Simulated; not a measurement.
# Is the response still linear at 0.5 V/Å? ScCl3 monolayer

The dipole of a slab grows in proportion to a weak field along its normal. Does the weak-field slope carry to a strong field?

**Method.** Plane waves with PAW datasets (the program's set soft_2), PBE-D3(BJ); atoms held at their relaxed places, 18 Å of vacuum, dipole correction, cell area 35.15 Å², 12×12 k-points, smearing 0.05 eV. Without field the slab has a gap of 3.87 eV.

| run | field (V/Å) | dipole (e·Å) |
| --- | --- | --- |
| run 1 | −0.10 | −0.07742 |
| run 2 | 0.00 | 0.00000 |
| run 3 | 0.10 | 0.07742 |
| run 4 | 0.50 | ? |

**Question.** What value belongs in the row marked “?”, and how far can the other rows tell?

A least-squares line through the 3 rows shown has slope 0.774200 and intercept 0.000000; no row lies more than 0.00001 e·Å off it. A perfect conductor with that slope would be 180.95 × 0.77420 / 35.15 = 3.99 Å thick. At 0.50 it gives 0.774200 × 0.50 + 0.000000 = 0.38710 e·Å, beyond the rows fitted. Rounding and scatter of the rows alone allow about ±0.00002 e·Å there.

The run itself gives 0.38733 e·Å: a miss of +0.00023 e·Å. That is under 1 % of the induced dipole, so the response is still linear.

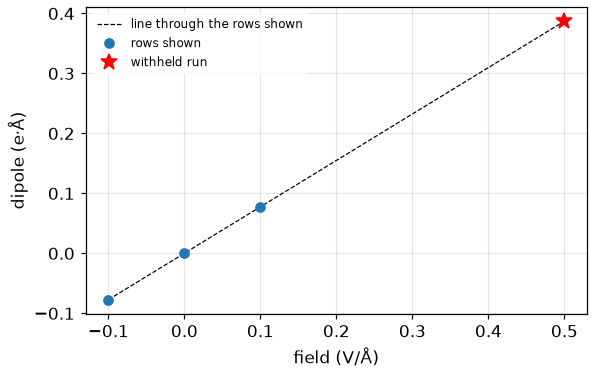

The fit and the withheld run.

Caveats: Ions are held, so this is the electronic response. Of the series that stay linear within 1 %, this collection keeps about one in seven, and it keeps all that bend.

Wall times in the study that this comes from, which may hold more runs than are used here (ScCl3, 8 atoms), all on 4 threads of Intel Xeon Platinum 8375C at 2.90GHz (Ice Lake), shared host:

| run | level | k-mesh | cutoff | runs | wall time |
| --- | --- | --- | --- | --- | --- |
| cell relaxation | PBE-D3(BJ) | 6×6×1 | 420 eV | 1 | 51 s |
| SCF, bands and DOS | PBE-D3(BJ) | 12×12×1 | 420 eV | 2 | 32 to 33 s each |
| SCF and bands | PBE-D3(BJ) | 12×12×1 | 420 eV | 3 | 19 to 20 s each |
| relaxation of atoms | PBE-D3(BJ) | 6×6×1 | 420 eV | 2 | 10 s each |
| SCF | LDA | 6×6×1 | 420 eV | 2 | 4.7 to 5.1 s each |
| SCF | PBE | 6×6×1 | 420 eV | 2 | 4.8 to 5.1 s each |
| SCF | r2SCAN | 6×6×1 | 500 eV | 2 | 11 s each |
| SCF | HSE06 | 6×6×1 | 420 eV | 2 | 3.6 to 3.8 min each |
